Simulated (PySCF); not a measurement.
## Run report: BHF2, geometry relaxation

The run: geometry relaxation of BHF2, SMILES FBF. Method and program: PBE0/def2-TZVP, RKS (PySCF 2.14.0).

The geometry comes from this level: PBE0-D4/def2-TZVP symmetrised. Figures and captions count atoms from 1; the log counts them from 0 in places.

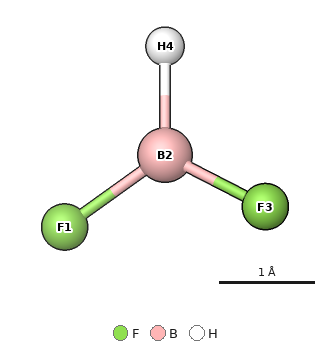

**Figure 1.** The structure as given in the input (ball-and-stick view, seen at a tilt; atoms are numbered from 1 in the order of the input).

Input (job.py)
```python
from pyscf import gto, dft, symm
from pyscf.hessian import thermo
from pyscf.geomopt.geometric_solver import kernel as optimise

system = gto.Mole()
system.atom = '''
F      1.133380     0.107122    -0.077703
B     -0.022714    -0.380850     0.309435
F     -1.116327     0.178806    -0.154609
H     -0.077814    -1.304450     1.059835
'''
system.max_memory = 1860
system.basis = 'def2-tzvp'
system.verbose = 3
system.spin = 0
system.build()

mf = dft.RKS(system, xc='pbe0')
mf.conv_tol = 1e-10
mf.grids.level = 4
converged, mol_eq = optimise(mf, maxsteps=80)
print('converged:', converged)
print(mol_eq.tostring())

mf.reset(mol_eq)
system = mol_eq
mf.kernel()
energy = mf.e_tot
print('E(%s) = %.9f' % ('PBE0', energy))
hess = mf.Hessian().kernel()
modes = thermo.harmonic_analysis(system, hess)
thermo.dump_normal_mode(system, modes)
symm.geom.TOLERANCE = 1e-3  # for the symmetry number
th = thermo.thermo(mf, modes['freq_au'], 298.15, 101325)
thermo.dump_thermo(system, th)
```

Hardware: 1 thread of Arm Neoverse V1, 24 GiB of memory available, shared host.

Run as:
```bash
OMP_NUM_THREADS=1 python job.py
```

What the program printed
```
#|     Arguments passed to driver run_optimizer():      |#
customengine              <pyscf.geomopt.geometric_solver.PySCFEngine object>
maxiter                   80
----------------------------------------------------------
Custom engine selected.
Bonds will be generated from interatomic distances less than 1.20 times sum of covalent radii
12 internal coordinates being used (instead of 12 Cartesians)
Internal coordinate system (atoms numbered from 1):
Distance 1-2
Distance 2-3
Distance 2-4
Angle 1-2-4
Angle 3-2-4
Out-of-Plane 2-1-3-4
Translation-X 1-4
Translation-Y 1-4
Translation-Z 1-4
Rotation-A 1-4
Rotation-B 1-4
Rotation-C 1-4
<class 'geometric.internal.Distance'> : 3
<class 'geometric.internal.Angle'> : 2
<class 'geometric.internal.OutOfPlane'> : 1
<class 'geometric.internal.TranslationX'> : 1
<class 'geometric.internal.TranslationY'> : 1
<class 'geometric.internal.TranslationZ'> : 1
<class 'geometric.internal.RotationA'> : 1
<class 'geometric.internal.RotationB'> : 1
<class 'geometric.internal.RotationC'> : 1
> ===== Optimization Info: ====
> Job type: Energy minimization
> Maximum number of optimization cycles: 80
> Initial / maximum trust radius (Angstrom): 0.100 / 0.300
> Convergence Criteria:
> Will converge when all 5 criteria are reached:
>  |Delta-E| < 1.00e-06
>  RMS-Grad  < 3.00e-04
>  Max-Grad  < 4.50e-04
>  RMS-Disp  < 1.20e-03
>  Max-Disp  < 1.80e-03
> === End Optimization Info ===

Geometry optimization cycle 1
Cartesian coordinates (Angstrom)
 Atom        New coordinates             dX        dY        dZ
   F   1.133380   0.107122  -0.077703    0.000000 -0.000000  0.000000
   B  -0.022714  -0.380850   0.309435    0.000000  0.000000  0.000000
   F  -1.116327   0.178806  -0.154609    0.000000  0.000000  0.000000
   H  -0.077814  -1.304450   1.059835    0.000000  0.000000  0.000000

WARN: Mole.unit (angstrom) is changed to Bohr

converged SCF energy = -225.120615229892
--------------- RKS_Scanner gradients ---------------
         x                y                z
0 F    -0.0000263580     0.0000038122     0.0000216983
1 B     0.0000060248     0.0001008184    -0.0000808731
2 F     0.0000325450    -0.0000147069     0.0000258866
3 H    -0.0000062970    -0.0000811871     0.0000655504
----------------------------------------------
cycle 1: E = -225.12061523  dE = -225.121  norm(grad) = 0.000175484
Step    0 : Gradient = 8.774e-05/1.294e-04 (rms/max) Energy = -225.1206152299
Hessian Eigenvalues: 4.50000e-02 5.00000e-02 5.00000e-02 ... 2.53121e-01 6.36516e-01 6.36521e-01

Geometry optimization cycle 2
Cartesian coordinates (Angstrom)
 Atom        New coordinates             dX        dY        dZ
   F   1.133398   0.106750  -0.078119    0.000018 -0.000372 -0.000416
   B  -0.022792  -0.380913   0.309198   -0.000078 -0.000063 -0.000237
   F  -1.116386   0.178722  -0.155008   -0.000059 -0.000084 -0.000399
   H  -0.077945  -1.304300   1.059521   -0.000131  0.000150 -0.000314
converged SCF energy = -225.120615249554
--------------- RKS_Scanner gradients ---------------
         x                y                z
0 F    -0.0000022355    -0.0000034763     0.0000145166
1 B     0.0000034544     0.0000366135     0.0000134182
2 F     0.0000023434    -0.0000139501     0.0000116652
3 H     0.0000024781    -0.0000102367    -0.0000072657
----------------------------------------------
cycle 2: E = -225.12061525  dE = -1.96618e-08  norm(grad) = 4.75419e-05
Step    1 : Displace = 1.162e-04/1.722e-04 (rms/max) Trust = 1.000e-01 (=) Grad = 2.377e-05/3.915e-05 (rms/max) E (change) = -225.1206152496 (-1.966e-08) Quality = 0.500
Hessian Eigenvalues: 4.50000e-02 5.00000e-02 5.00000e-02 ... 2.53121e-01 6.36516e-01 6.36521e-01
Converged! =D

converged: True
F           1.13339836        0.10675007       -0.07811883
B          -0.02279230       -0.38091328        0.30919848
F          -1.11638625        0.17872154       -0.15500842
H          -0.07794521       -1.30430019        1.05952098
converged SCF energy = -225.120615249551
E(PBE0) = -225.120615250
Mode                                 0                   1                   2
Irrep
Freq [cm^-1]                      539.5933            925.3899           1088.4863
Reduced mass [au]                  12.9532              1.6891              1.1267
Force const [Dyne/A]                2.2221              0.8522              0.7865
Char temp [K]                     776.3547           1331.4300           1566.0894
Normal mode                   x     y     z       x     y     z       x     y     z
       0   F                 0.14 -0.04  0.03    0.00 -0.02 -0.03   -0.03 -0.03  0.03
       1   B                 0.01  0.10 -0.09   -0.00  0.12  0.15    0.02 -0.00  0.00
       2   F                -0.14 -0.03  0.02    0.00 -0.02 -0.03   -0.03  0.04 -0.03
       3   H                 0.01  0.10 -0.08    0.00 -0.47 -0.58    0.94 -0.03  0.03
Mode                                 3                   4                   5
Irrep
Freq [cm^-1]                     1187.2607           1444.8756           2694.5431
Reduced mass [au]                   8.0083              8.4239              1.1020
Force const [Dyne/A]                6.6509             10.3615              4.7140
Char temp [K]                    1708.2039           2078.8543           3876.8476
Normal mode                   x     y     z       x     y     z       x     y     z
       0   F                -0.09 -0.05  0.04   -0.07 -0.03  0.02   -0.00 -0.00  0.00
       1   B                 0.01  0.17 -0.13    0.26 -0.01  0.01    0.00  0.07 -0.06
       2   F                 0.08 -0.05  0.05   -0.07  0.03 -0.02    0.00 -0.00  0.00
       3   H                 0.01  0.18 -0.15   -0.20  0.01 -0.01   -0.04 -0.73  0.60
temperature 298.1500 [K]
pressure 101325.00 [Pa]
Rotational constants [GHz] 74.83548 10.48812 9.19890
Symmetry number 2
Zero-point energy (ZPE) 0.01795 [Eh]   47133.758 [J/mol]
                           tot       elec      trans        rot        vib
Entropy [J/mol/K]       244.368      0.000    157.489     83.464      3.415
Cv [J/mol/K]             34.247      0.000     12.472     12.472      9.303
Cp [J/mol/K]             42.561      0.000     20.786     12.472      9.303
Internal energy [J/mol]                      3718.434   3718.434  47909.325
Internal energy [Eh]   -225.09953  -225.12062
Enthalpy [J/mol]                             6197.391   3718.434  47909.325
Enthalpy [Eh]          -225.09859
Gibbs free energy [J/mol]                  -40757.979 -21166.247  46891.144
Gibbs free energy [Eh] -225.12634
```

Trajectory as extended XYZ (Å, eV, eV/Å), 2 frames, from step=0 to step=1
```
4
Properties=species:S:1:pos:R:3:forces:R:3 step=0 energy=-6125.84401
F     1.1334    0.1071   -0.0777    0.0014  -0.0002  -0.0011
B    -0.0227   -0.3809    0.3094   -0.0003  -0.0052   0.0042
F    -1.1163    0.1788   -0.1546   -0.0017   0.0008  -0.0013
H    -0.0778   -1.3045    1.0598    0.0003   0.0042  -0.0034
4
Properties=species:S:1:pos:R:3:forces:R:3 step=1 energy=-6125.84401
F     1.1334    0.1067   -0.0781    0.0001   0.0002  -0.0007
B    -0.0228   -0.3809    0.3092   -0.0002  -0.0019  -0.0007
F    -1.1164    0.1787   -0.1550   -0.0001   0.0007  -0.0006
H    -0.0779   -1.3043    1.0595   -0.0001   0.0005   0.0004
```

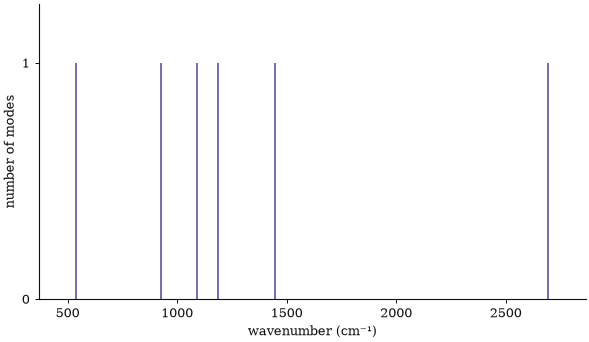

**Figure 2.** Harmonic vibrational wavenumbers from the force constants; neighbouring modes closer than 10 cm⁻¹ are counted in one stick. 6 modes from 540 to 2695 cm⁻¹, none imaginary.

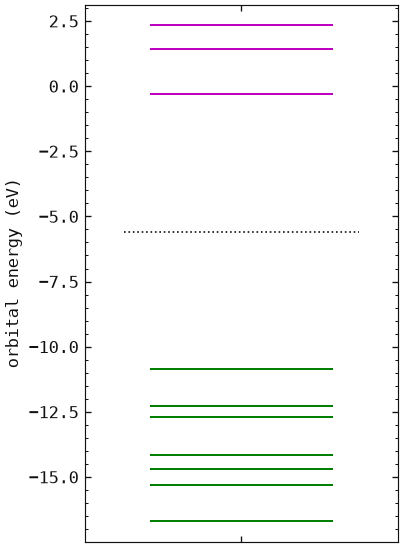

**Figure 3.** Orbital energies near the frontier; the dotted line parts filled from empty levels, and levels within 0.02 eV of each other stand side by side. Highest filled −10.86 eV, lowest empty −0.31 eV, 10.55 eV apart.

Results in brief

- outcome: converged
- total energy: −225.120615 hartree
- basis functions: 99
- HOMO: −10.86 eV
- LUMO: −0.31 eV
- zero-point energy: 0.017952 hartree
- dipole moment: 0.89 D
- wavenumbers, lowest and highest: 540 and 2695 cm⁻¹
- wall time: 2.7 min
- peak memory: 1.4 GiB
